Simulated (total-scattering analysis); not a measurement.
# G(r) of liquid Cu₆₉Ni₃₁

600 atoms of liquid Cu₆₉Ni₃₁ at 1720 K were simulated by classical molecular dynamics, EAM Cu-Ni potential (Onat and Durukanoglu, J. Phys.: Condens. Matter 26, 035404 (2014)). The density is 7.64 g/cm³. All curves are averages over 8.0 ps. How it was made: 600 atoms placed at random at 7.95 g/cm³, melted at 2330 K for 8 ps, cooled at 100 K/ps. Whether it lies above its melting point isn't tested.

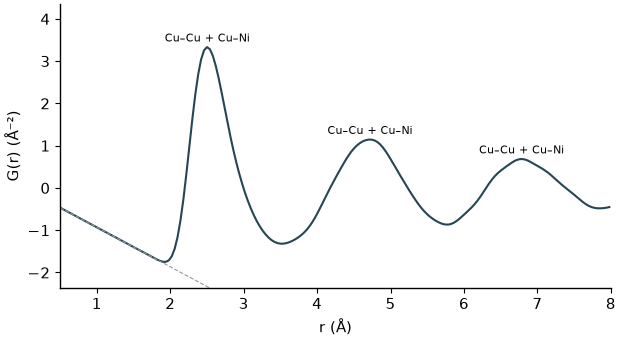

Here the peak at 2.50 Å comes mainly from Cu–Cu and Cu–Ni pairs together, that at 4.72 Å from Cu–Cu and Cu–Ni pairs together and that at 6.78 Å from Cu–Cu and Cu–Ni pairs together. The dashed line is −4πρ₀r, with 0.0742 atoms per Å³; G(r) runs along it at small r, where there are no pairs. The curve includes the broadening of a measurement up to Q = 22 Å⁻¹ with a Lorch window. It is the one for X-rays.

The run (LAMMPS, dynamics of 28225 steps in all, Cu83Ni37, 600 atoms) took 30 s on 1 thread of Arm Neoverse V2, shared host.
